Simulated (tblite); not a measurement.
Geometry relaxation, with input and output: C₆H₁₄BNSi (part 3 of 3)

Continued. System: C₆H₁₄BNSi. Method: GFN2-xTB geometry optimisation, gas phase (tblite 0.8.0). It belongs to a series of runs on one base structure; here: SiH2 inserted into a B-N bond.

**Trajectory as extended XYZ, continued**
```
23
Properties=species:S:1:pos:R:3:forces:R:3 step=148 energy=-703.55870
B     3.8887    1.0570   -0.4847    0.0070  -0.0010   0.0030
Si    2.8027   -0.5133   -0.0879    0.0010  -0.0020  -0.0080
N     1.1259   -0.1379    0.0091   -0.0030  -0.0010  -0.0020
C     0.5372    1.0815    0.5079    0.0020   0.0050   0.0060
C    -0.8975    1.0514   -0.0302    0.0070   0.0010   0.0000
C    -1.1942   -0.4229   -0.1142    0.0040  -0.0080  -0.0010
C    -2.3631   -1.0003   -0.3401   -0.0130   0.0030  -0.0040
C    -3.6618   -0.2918   -0.5521   -0.0030   0.0010  -0.0070
C     0.1063   -1.1548    0.0990    0.0030  -0.0060   0.0020
H     3.4599    2.0837   -0.8421   -0.0070   0.0120  -0.0040
H     5.0528    0.9803   -0.4010   -0.0010  -0.0010  -0.0050
H     3.2395   -1.2576    1.1285    0.0120   0.0000   0.0030
H     2.8383   -1.5527   -1.1436    0.0040  -0.0010   0.0110
H     1.1052    1.9480    0.1697    0.0010  -0.0010   0.0020
H     0.5140    1.0925    1.6099   -0.0030  -0.0010  -0.0030
H    -0.9416    1.4968   -1.0268    0.0020   0.0000  -0.0050
H    -1.5918    1.5843    0.6186   -0.0040  -0.0010   0.0020
H    -2.4157   -2.0811   -0.3742    0.0000   0.0010   0.0010
H    -3.5245    0.7842   -0.6024   -0.0050  -0.0030   0.0030
H    -4.3515   -0.5206    0.2612    0.0010   0.0010  -0.0030
H    -4.1250   -0.6298   -1.4791    0.0100   0.0060   0.0090
H     0.1068   -1.6383    1.0901   -0.0130  -0.0050   0.0010
H     0.2847   -1.9317   -0.6464   -0.0020  -0.0010  -0.0020
23
Properties=species:S:1:pos:R:3:forces:R:3 step=157 energy=-703.55925
B     3.8883    1.0587   -0.5060   -0.0040  -0.0100   0.0060
Si    2.8039   -0.5061   -0.0815   -0.0110  -0.0110  -0.0010
N     1.1246   -0.1411    0.0214    0.0030  -0.0020  -0.0040
C     0.5338    1.0775    0.5207    0.0090  -0.0010   0.0080
C    -0.8993    1.0496   -0.0215    0.0150  -0.0010  -0.0020
C    -1.1953   -0.4242   -0.1119    0.0050  -0.0100   0.0070
C    -2.3635   -1.0002   -0.3441   -0.0170   0.0030   0.0020
C    -3.6591   -0.2885   -0.5611   -0.0100   0.0030  -0.0100
C     0.1037   -1.1581    0.1025    0.0060  -0.0060  -0.0040
H     3.4600    2.0892   -0.8540    0.0000   0.0080  -0.0010
H     5.0532    0.9690   -0.4466   -0.0080   0.0120  -0.0090
H     3.2598   -1.2293    1.1409    0.0020   0.0000   0.0100
H     2.8404   -1.5629   -1.1190   -0.0040   0.0010   0.0020
H     1.1044    1.9444    0.1875   -0.0050  -0.0020   0.0000
H     0.5064    1.0855    1.6225    0.0020  -0.0020   0.0010
H    -0.9406    1.4985   -1.0165   -0.0030   0.0070  -0.0050
H    -1.5958    1.5787    0.6285    0.0010   0.0020  -0.0060
H    -2.4194   -2.0807   -0.3801    0.0100  -0.0020  -0.0020
H    -3.5185    0.7873   -0.6049   -0.0110   0.0020   0.0040
H    -4.3555   -0.5204    0.2453   -0.0010   0.0020  -0.0010
H    -4.1151   -0.6207   -1.4936    0.0030   0.0070   0.0060
H     0.0989   -1.6498    1.0897    0.0000   0.0080  -0.0040
H     0.2799   -1.9295   -0.6491    0.0180  -0.0060   0.0030
23
Properties=species:S:1:pos:R:3:forces:R:3 step=166 energy=-703.55979
B     3.8806    1.0595   -0.5275    0.0090  -0.0080   0.0010
Si    2.8055   -0.5038   -0.0736   -0.0030  -0.0040  -0.0010
N     1.1251   -0.1461    0.0319    0.0000   0.0070  -0.0140
C     0.5338    1.0711    0.5332    0.0030   0.0010   0.0060
C    -0.8979    1.0460   -0.0128    0.0110  -0.0010  -0.0020
C    -1.1950   -0.4275   -0.1121    0.0060  -0.0040   0.0060
C    -2.3648   -0.9990   -0.3494   -0.0090   0.0060   0.0080
C    -3.6584   -0.2830   -0.5696   -0.0020   0.0030  -0.0160
C     0.1036   -1.1634    0.1044    0.0070   0.0050   0.0010
H     3.4511    2.0945   -0.8593   -0.0200   0.0100  -0.0010
H     5.0465    0.9669   -0.5012   -0.0030   0.0000  -0.0050
H     3.2779   -1.1974    1.1603   -0.0030  -0.0080   0.0050
H     2.8384   -1.5790   -1.0919    0.0000   0.0040   0.0080
H     1.1043    1.9395    0.2035    0.0000  -0.0080   0.0030
H     0.5051    1.0755    1.6350   -0.0030   0.0000  -0.0010
H    -0.9364    1.5010   -1.0055   -0.0030   0.0010   0.0010
H    -1.5957    1.5723    0.6384    0.0020  -0.0040  -0.0110
H    -2.4220   -2.0795   -0.3903    0.0000   0.0070  -0.0050
H    -3.5185    0.7931   -0.6053    0.0100   0.0070   0.0120
H    -4.3640   -0.5183    0.2282    0.0150  -0.0120  -0.0040
H    -4.1060   -0.6055   -1.5094   -0.0050  -0.0080   0.0040
H     0.0944   -1.6577    1.0902   -0.0040   0.0050  -0.0030
H     0.2877   -1.9323   -0.6482   -0.0090   0.0010   0.0060
23
Properties=species:S:1:pos:R:3:forces:R:3 step=176 energy=-703.56059
B     3.8686    1.0600   -0.5486    0.0070  -0.0040   0.0050
Si    2.8105   -0.5032   -0.0549   -0.0050   0.0000   0.0050
N     1.1277   -0.1493    0.0296   -0.0010   0.0070  -0.0080
C     0.5354    1.0626    0.5423    0.0020   0.0000  -0.0010
C    -0.8918    1.0450   -0.0142    0.0000  -0.0070  -0.0050
C    -1.1927   -0.4273   -0.1180    0.0040  -0.0050   0.0040
C    -2.3645   -0.9942   -0.3560    0.0000  -0.0010   0.0030
C    -3.6575   -0.2759   -0.5699    0.0000  -0.0020  -0.0020
C     0.1050   -1.1662    0.0954    0.0060   0.0040   0.0050
H     3.4203    2.0936   -0.8617    0.0030  -0.0010  -0.0010
H     5.0354    0.9711   -0.5631   -0.0160   0.0060  -0.0060
H     3.2863   -1.1609    1.1983   -0.0050   0.0000  -0.0040
H     2.8454   -1.6051   -1.0416    0.0060  -0.0060  -0.0060
H     1.1092    1.9338    0.2274    0.0050   0.0020  -0.0020
H     0.5000    1.0527    1.6437   -0.0080   0.0030   0.0050
H    -0.9202    1.4996   -1.0072    0.0020   0.0070  -0.0020
H    -1.5942    1.5737    0.6298    0.0080  -0.0020   0.0010
H    -2.4269   -2.0741   -0.4017    0.0130  -0.0010  -0.0040
H    -3.5221    0.8015   -0.5724    0.0040  -0.0020   0.0060
H    -4.3673   -0.5400    0.2146   -0.0020   0.0030  -0.0010
H    -4.0956   -0.5745   -1.5220   -0.0010   0.0010  -0.0010
H     0.0956   -1.6633    1.0795   -0.0150  -0.0070   0.0000
H     0.2885   -1.9325   -0.6600   -0.0070   0.0060   0.0070
23
Properties=species:S:1:pos:R:3:forces:R:3 step=185 energy=-703.56094
B     3.8528    1.0621   -0.5686    0.0050  -0.0030   0.0010
Si    2.8098   -0.5057   -0.0567   -0.0020   0.0030  -0.0010
N     1.1279   -0.1549    0.0475    0.0000   0.0050   0.0020
C     0.5370    1.0580    0.5588   -0.0030   0.0010   0.0010
C    -0.8876    1.0445   -0.0048   -0.0030  -0.0030   0.0000
C    -1.1908   -0.4272   -0.1117    0.0030  -0.0030  -0.0010
C    -2.3601   -0.9930   -0.3633   -0.0020   0.0000   0.0000
C    -3.6500   -0.2722   -0.5873   -0.0010   0.0000  -0.0020
C     0.1030   -1.1687    0.1150    0.0050   0.0020  -0.0010
H     3.3955    2.0995   -0.8549   -0.0010   0.0020  -0.0010
H     5.0181    0.9752   -0.6246   -0.0050  -0.0020  -0.0010
H     3.3026   -1.1577    1.1922    0.0000  -0.0020   0.0030
H     2.8387   -1.6112   -1.0402    0.0000   0.0010  -0.0020
H     1.1153    1.9284    0.2498   -0.0020  -0.0020  -0.0020
H     0.4934    1.0456    1.6601    0.0040   0.0010   0.0010
H    -0.9114    1.5015   -0.9969    0.0030   0.0020   0.0000
H    -1.5910    1.5730    0.6380    0.0000   0.0030   0.0010
H    -2.4207   -2.0728   -0.4135    0.0020   0.0010   0.0020
H    -3.5102    0.8045   -0.5901    0.0010   0.0020   0.0020
H    -4.3659   -0.5318    0.1931    0.0000  -0.0020   0.0000
H    -4.0834   -0.5707   -1.5416    0.0020   0.0000  -0.0020
H     0.0842   -1.6589    1.1027   -0.0030   0.0000  -0.0020
H     0.2881   -1.9406   -0.6338   -0.0020  -0.0040   0.0020
```

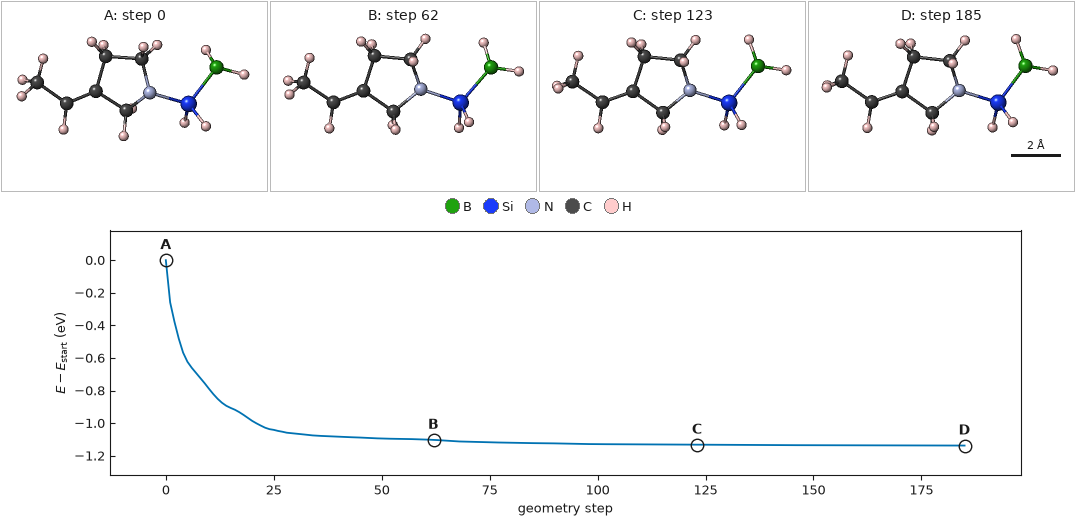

**Figure 1.** Frames of the relaxation (ball-and-stick view, seen at a tilt) above the curves, on which the letters mark them (steps are counted from 0).

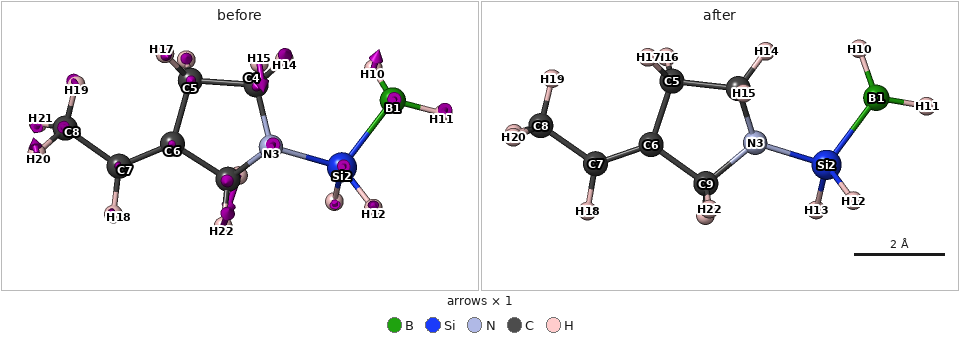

**Figure 2.** Before (left) and after (right) the relaxation, at one scale (ball-and-stick view, seen at a tilt). The pink arrows give the displacements, at true length. The energy falls by 1.138 eV in 185 geometry steps. Largest force component: 2 eV/Å at the start, 0.005 eV/Å at the end. The atom that moves furthest after the best rigid fit is H23 (1.13 Å). Largest moves by element: H 1.13 Å, N 0.61 Å, B 0.49 Å, Si 0.42 Å, C 0.39 Å. Among the contacts that change: C8–H21 1.128 → 1.090 Å, C4–H15 1.139 → 1.102 Å, Si2–N3 1.755 → 1.721 Å, B1–H10 1.202 → 1.169 Å. Among the angles that change: Si2–N3–C9 106.5° → 123.6°, Si2–N3–C4 115.5° → 126.4°, Si2–B1–H10 114.7° → 124.6°. (Atoms are counted from 1 in the order of the input.)

The run was set up as follows.

**Input file**
```
{"job": {"kind": "relax", "xc": "GFN2-xTB", "basis": "xTB"}, "charge": 0, "multiplicity": 1}
B      3.705400     1.032600    -0.106900
Si     2.649600    -0.536300     0.335800
N      0.951100    -0.205200     0.628400
C      0.515900     1.123400     0.300300
C     -0.890800     1.040600    -0.255300
C     -1.140700    -0.422600    -0.243500
C     -2.292200    -1.033200    -0.226300
C     -3.603400    -0.295100    -0.216800
C      0.200000    -1.095400    -0.242200
H      3.345800     1.618700    -1.092200
H      4.874800     0.847700    -0.081500
H      3.282300    -1.291600     1.445400
H      2.749300    -1.417800    -0.841900
H      1.193900     1.702100    -0.335300
H      0.384000     1.694400     1.277100
H     -0.864800     1.404300    -1.313300
H     -1.619200     1.627600     0.323300
H     -2.307700    -2.117400    -0.207800
H     -3.522700     0.733600     0.141300
H     -4.286100    -0.862900     0.443800
H     -4.061500    -0.325400    -1.247100
H      0.141600    -2.120000     0.154200
H      0.590500    -1.075200    -1.270100
```

The first line tells a small driver script what to run in tblite; the rest is the geometry in Å.

Run as:
```bash
OMP_NUM_THREADS=1 python <driver script> task.json out
```

**Results in brief**

```tsv
quantity	value
outcome	converged
total energy	−703.5609 eV
hardware	1 CPU thread, shared host
wall time	1.8 s
peak memory	0.18 GiB
```

Hardware: one thread of Arm Neoverse V1. The machine was shared with other jobs.
